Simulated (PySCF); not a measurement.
Run report: Ir, atomic calculation

- system: Ir, configuration 1s2 2s2 2p6 3s2 3p6 3d10 4s2 4p6 4d10 4f14 5s2 5p6 5d7 6s2, multiplicity 4.
- method: unrestricted PBE0, x2c-SVPall, spin-free X2C-1e, Gaussian nucleus (PySCF)

## Key numbers

```tsv
quantity	value
outcome	converged
total energy	−17828.3573 hartree
⟨S²⟩	3.756
⟨L²⟩	12.01
SCF iterations	6
hardware	1 CPU thread, shared host
CPU time	4.4 s (integrals apart)
```

## Input
```python
from pyscf import gto, scf, dft, mp, cc
import basis_set_exchange as bse
mol = gto.M(atom="Ir 0 0 0", charge=0, spin=3, symmetry="D2h",
            basis=gto.basis.parse(bse.get_basis("x2c-SVPall", elements=["Ir"], fmt="nwchem")),
            nucmod="G")
mf = dft.UKS(mol, xc="PBE0").sfx2c1e()
mf.irrep_nelec = {'Ag': (12, 11), 'B1g': (3, 3), 'B2g': (3, 2), 'B3g': (3, 2), 'Au': (1, 1), 'B1u': (6, 6), 'B2u': (6, 6), 'B3u': (6, 6)}
mf.kernel()
```

The script is an equivalent of what the driver set up; the driver started from orbitals of its own, so the log can be shorter than this script's would be, and it computed the properties (radii, ⟨L²⟩, response) afterwards. It held the occupations shell by shell, which the script's counts by irreducible representation don't always enforce.

## Log (extracts)
```
damping factor = 0
level_shift factor = 0
DIIS = <class 'pyscf.scf.diis.CDIIS'>
diis_start_cycle = 1
diis_space = 10
diis_damp = 0
SCF conv_tol = 1e-09
SCF conv_tol_grad = None
number electrons alpha = 40  beta = 37
XC functionals = PBE0
    C. Adamo and V. Barone.,  J. Chem. Phys. 110, 6158 (1999)
    M. Ernzerhof and G. E. Scuseria.,  J. Chem. Phys. 110, 5029 (1999)
cycle= 1 E= -17828.3563260133  delta_E= -0.0103  |g|= 0.0819  |ddm|= 0.446
cycle= 2 E= -17828.3566472453  delta_E= -0.000321  |g|= 0.0543  |ddm|= 0.152
cycle= 3 E= -17828.3572900251  delta_E= -0.000643  |g|= 0.00693  |ddm|= 0.0607
cycle= 4 E= -17828.3573097868  delta_E= -1.98e-05  |g|= 0.000264  |ddm|= 0.0142
cycle= 5 E= -17828.3573098967  delta_E= -1.1e-07  |g|= 1.69e-05  |ddm|= 0.00202
cycle= 6 E= -17828.3573098973  delta_E= -5.68e-10  |g|= 2.39e-06  |ddm|= 0.00016
converged SCF energy = -17828.3573098973  <S^2> = 3.7562859  2S+1 = 4.0031417
```

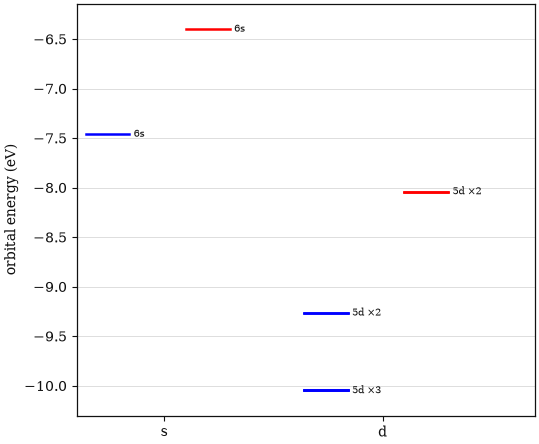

Figure 1. Orbital energies of the mean field, from the top down to −10.0 eV, by angular momentum, α spin at the left of each column and β at the right; ×n counts the orbitals under one label. The highest filled orbital is 6s β at −6.40 eV, the lowest empty one d β at −4.02 eV.
